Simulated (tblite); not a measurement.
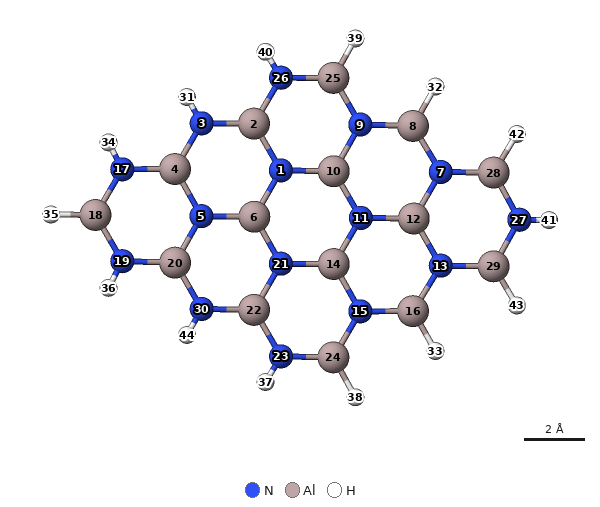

**Figure 1.** The structure as given in the input (ball-and-stick view, seen at a tilt; atoms are numbered from 1 in the order of the input). Sticks mark near contacts. Bond lengths as drawn: Al–H 1.53 to 1.54 Å, Al–N 1.80 to 1.83 Å and H–N 1.02 Å.

## Al$_{15}$N$_{15}$H$_{14}$: frequency calculation

System: Al$_{15}$N$_{15}$H$_{14}$.
Method: GFN2-xTB harmonic vibrations, gas phase (tblite 0.8.0).

### Input file
```
{"job": {"kind": "ir", "xc": "GFN2-xTB", "basis": "xTB"}, "charge": 0, "multiplicity": 1}
N     -1.596930     0.890907    -0.001457
Al    -3.176194     1.784666    -0.000736
N     -4.725966     0.876173    -0.001019
Al    -4.742823    -0.920062     0.000056
N     -3.172991    -1.831295     0.000531
Al    -1.600402    -0.923393    -0.000800
N      3.149204     3.638223    -0.000542
Al     1.554958     4.494730    -0.000199
N     -0.024022     3.615366    -0.000096
Al    -0.022065     1.790007    -0.001427
N      1.562509     0.902612    -0.000645
Al     3.135565     1.811101     0.000652
N      4.724066     0.908392     0.001855
Al     1.538681    -0.913362     0.000237
N      3.118356    -1.827673     0.001077
Al     4.669564    -0.900510     0.000543
N     -6.295732    -1.850027     0.001123
Al    -6.317361    -3.647279    -0.001033
N     -4.750042    -4.526903     0.000199
Al    -3.168490    -3.646427    -0.000415
N     -0.027477    -1.827629     0.000256
Al    -0.042317    -3.642249     0.000093
N      1.536982    -4.525006     0.000052
Al     3.098287    -3.638945    -0.000422
Al    -1.602963     4.503286    -0.000084
N     -3.150776     3.593557     0.000368
N      6.270812     3.620142     0.001315
Al     4.717747     4.544843     0.001434
Al     6.294197     1.812627     0.000358
N     -1.604311    -4.529999     0.000601
H     -5.604400     1.385429    -0.001942
H      1.554490     6.033463     0.000280
H      6.001688    -1.670182     0.000929
H     -7.155189    -1.306149     0.001474
H     -7.641137    -4.411593    -0.002847
H     -4.708586    -5.543129    -0.000354
H      1.509086    -5.541083     0.000363
H      4.417199    -4.417224    -0.002598
H     -1.617714     6.034691     0.000148
H     -4.044332     4.078064     0.001163
H      7.152542     4.128712     0.001769
H      4.754614     6.075401     0.003968
H      7.638129     1.077959    -0.004285
H     -1.602653    -5.545444     0.001269
```

The first line tells a small driver script what to run in tblite; the rest is the geometry in Å.

Hardware: 4 CPU threads, shared host.

Command:
```bash
OMP_NUM_THREADS=4 python <driver script> task.json out
```

### What the program printed
```
mode    cm-1     km/mol
  1     -91.1      0.98
  2     -88.1      0.00
  3     -36.5      0.00
  4     -28.0      0.56
  5       9.1      0.00
  6      12.2      0.07
  7      27.0      2.27
  8      30.5      0.01
  9      33.8      0.00
 10      45.7      0.54
 11      55.7      4.93
 12      57.6      0.02
 13      58.7      0.00
 14      60.9      0.41
 15      64.5      0.33
 16      71.5      1.91
 17      72.2      0.07
 18      79.0      0.32
 19      81.8     14.10
 20      83.3      3.37
 21      84.5      0.20
 22      91.1      1.78
 23     102.6     12.77
 24     112.2      9.28
 25     113.7      0.13
 26     121.3      2.23
 27     142.4      3.66
 28     146.1      1.93
 29     153.8      1.41
 30     160.5      0.43
 31     179.4      4.24
 32     188.4      0.90
 33     193.5      0.91
 34     196.5      6.73
 35     220.1      0.00
 36     222.8      0.10
 37     225.1      5.65
 38     233.7      0.01
 39     236.8      0.00
 40     237.4      0.30
 41     251.7      0.43
 42     256.3      8.13
 43     264.9      0.61
 44     267.6      0.00
 45     276.4      0.61
 46     279.3      0.59
 47     312.0    108.85
 48     327.0      0.04
 49     331.3      0.46
 50     334.8     23.09
 51     362.0      0.01
 52     367.3      1.08
 53     370.8      0.54
 54     380.1      0.01
 55     391.5      1.44
 56     396.3     13.00
 57     397.9      0.02
 58     403.7      0.11
 59     405.5     69.08
 60     410.3    129.78
 61     423.1    135.42
 62     427.4      0.09
 63     431.5    242.35
 64     443.5    809.49
 65     458.2      0.06
 66     473.5      1.73
 67     474.1      7.92
 68     491.7      0.61
 69     500.0      9.11
 70     506.1    239.52
 71     514.5    591.68
 72     534.8     20.58
 73     535.4      9.51
 74     587.9    380.94
 75     597.7     11.70
 76     600.2     42.74
 77     634.1    198.13
 78     647.9     22.59
 79     656.3     38.79
 80     676.3      2.56
 81     695.8     46.48
 82     699.7     34.13
 83     703.3      1.57
 84     711.1    104.01
 85     719.0      0.28
 86     725.3     32.96
 87     742.7     11.52
 88     757.2     28.81
 89     776.5      5.05
 90     778.7     81.03
 91     782.8    170.32
 92     797.1    187.24
 93     812.0      0.24
 94     814.6    181.56
 95     819.2     30.65
 96     819.7     11.88
 97     826.4    136.83
 98     828.3      0.02
 99     831.5    343.90
100     835.7      7.57
101     838.7      2.80
102     841.3     50.67
103     850.6    136.11
104     857.5     14.74
105     859.3     23.19
106     868.5   1081.76
107     870.5    272.74
108     877.3   2251.99
109     890.7     86.95
110     890.7    711.51
111     895.1    684.67
112     902.2    425.82
113    1786.7     74.75
114    1787.7     41.26
115    1832.8     18.38
116    1834.6     54.81
117    1841.4   1631.04
118    1845.6    846.82
119    1856.5    576.27
120    3305.7      3.01
121    3311.0      0.09
122    3314.6      6.84
123    3320.3      3.75
124    3320.5      6.43
125    3332.5     17.76
126    3333.1     14.51
```

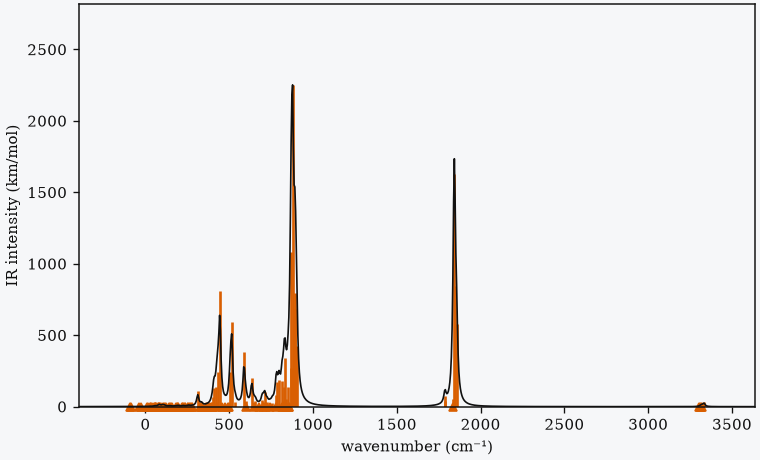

**Figure 2.** Harmonic infrared spectrum, unscaled: sticks (degenerate modes added up, dark ones marked on the axis) with a Lorentzian envelope of 16 cm⁻¹ full width, scaled to the tallest stick; imaginary modes are drawn at negative wavenumbers. 126 modes from 91i to 3333 cm⁻¹, 4 imaginary beyond 8i (91i, 88i, 36i, 28i cm⁻¹): not a minimum. The strongest line is at 877 cm⁻¹ (2252 km/mol).

### Key numbers

| quantity | value |
| --- | --- |
| outcome | converged |
| total energy | −1851.9443 eV |
| zero-point energy | 119.4390 kcal/mol |
| wall time | 38 s (CPU time 54 s) |
| peak memory | 0.16 GiB |

Hardware used: 4 threads of Arm Neoverse N1. The machine was shared with other jobs.
